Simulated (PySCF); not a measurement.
# C2H3S (SMILES C[C]=S): UB3LYP/ccECP-cc-pVDZ (core potential)

What is the vertical doublet–quartet gap of C2H3S at UB3LYP/ccECP-cc-pVDZ (core potential)? 

Program for the calculation: PySCF 2.14.0.

**1. The molecule**

C2H3S has 6 atoms, charge 0, and is taken as a doublet. SMILES: `C[C]=S`. The shape is that of a GFN2-xTB optimisation.

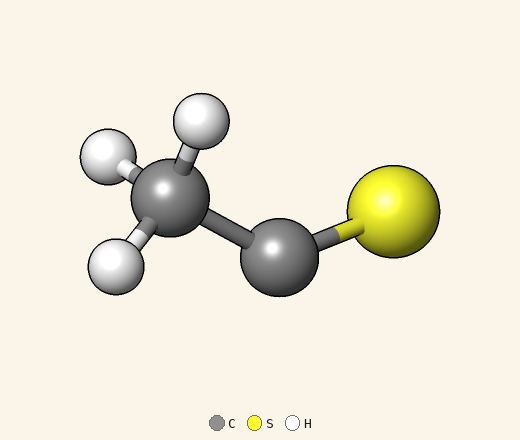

The structure, seen from a chosen angle (carbon grey, sulfur yellow, hydrogen white).

**2. The energy at UB3LYP/ccECP-cc-pVDZ (core potential)**

Contents of mol.xyz:

```xyz
6
C2H3S
C     -0.346380     0.309820    -0.233500
C      0.206870    -0.890160     0.383440
S      1.579630    -1.298300     1.037820
H     -1.386870     0.160740    -0.523040
H      0.233690     0.564840    -1.123230
H     -0.286940     1.153060     0.458510
```

Contents of input.py:

```python
from pyscf import gto, dft

system = gto.Mole()
system.atom = 'mol.xyz'
system.spin = 1
system.charge = 0
system.ecp = 'ccecp'
system.verbose = 3
system.basis = 'ccecp-cc-pvdz'
system.max_memory = 1860
system.build()

mf = dft.UKS(system, xc='b3lyp')
mf.grids.level = 4
mf.conv_tol = 1e-10
mf.kernel()
if not mf.converged:
    mf = mf.newton().run(mf.mo_coeff, mf.mo_occ)

e_final = mf.e_tot
print('E(%s) = %.9f' % ('B3LYP', e_final))
```

Command:

```console
$ OMP_NUM_THREADS=1 python input.py
```

Standard output:

```text
converged SCF energy = -23.2287246885587  <S^2> = 0.75555534  2S+1 = 2.0055477
E(B3LYP) = -23.228724689
```

It took 17 s on 1 thread of Arm Neoverse N1, shared host; peak memory 0.29 GiB.

**3. The quartet at the same level**

Contents of job.py:

```python
from pyscf import gto, dft

mol = gto.Mole()
mol.atom = '''
C     -0.654563     0.585475    -0.441251
C      0.390928    -1.682159     0.724597
S      2.985068    -2.453431     1.961196
H     -2.620804     0.303755    -0.988402
H      0.441610     1.067393    -2.122597
H     -0.542238     2.178968     0.866458
'''
mol.max_memory = 1860
mol.basis = 'ccecp-cc-pvdz'
mol.verbose = 3
mol.unit = 'bohr'
mol.spin = 3
mol.ecp = 'ccecp'
mol.build()

myscf = dft.UKS(mol)
myscf.xc = 'b3lyp'
myscf.grids.level = 4
myscf.conv_tol = 1e-10
myscf.kernel()
if not myscf.converged:
    myscf = myscf.newton().run(myscf.mo_coeff, myscf.mo_occ)

e_final = myscf.e_tot
print('E = %.10f Eh' % e_final)
```

Command:

```console
$ OMP_NUM_THREADS=1 python job.py
```

Standard output:

```text
WARN: HOMO -0.145057710372248 >= LUMO -0.34512872609199

WARN: HOMO -0.0747219460777706 >= LUMO -0.209767898021827

WARN: HOMO -0.148681581219597 >= LUMO -0.213181697695632

WARN: HOMO -0.155623667774612 >= LUMO -0.215820694746962

WARN: HOMO -0.155526408729252 >= LUMO -0.211865226089786

WARN: HOMO -0.155059606576729 >= LUMO -0.211330037220337

WARN: HOMO -0.155646449183739 >= LUMO -0.211720956004226

WARN: HOMO -0.155580696472614 >= LUMO -0.211612516178828

WARN: HOMO -0.155570035507983 >= LUMO -0.211606551001497

WARN: HOMO -0.155572118058265 >= LUMO -0.211616447339041

WARN: HOMO -0.15556986647717 >= LUMO -0.211611590401588

WARN: HOMO -0.155569439779989 >= LUMO -0.211612689111222

WARN: HOMO -0.155569980984281 >= LUMO -0.211612383257543

WARN: HOMO -0.155569651237861 >= LUMO -0.211612309199517

converged SCF energy = -23.0979429010956  <S^2> = 3.7589983  2S+1 = 4.0044966
E = -23.0979429011 Eh
```

Wall time 18 s (1 thread of Arm Neoverse N1, shared host); peak memory 0.29 GiB.

**4. Summary of results**

At UB3LYP/ccECP-cc-pVDZ (core potential):

| quantity | value |
| --- | --- |
| doublet: total energy | -23.22872 Eh |
| doublet: dipole moment | 2.16 D |
| doublet: HOMO energy (highest over α and β) | -5.19 eV |
| doublet: LUMO energy (lowest over α and β) | -2.07 eV |
| doublet: ⟨S²⟩ | 0.756 |
| quartet: total energy | -23.09794 Eh |
| quartet: dipole moment | 1.07 D |
| quartet: HOMO energy (highest over α and β) | -4.23 eV |
| quartet: ⟨S²⟩ | 3.759 |
| vertical energy of the quartet above the doublet | 3.559 eV |

**Reading.** At this shape the quartet lies 3.56 eV (82 kcal/mol) above the doublet. Mulliken charges (doublet) run from -0.23 on S3 to +0.07 on H5.
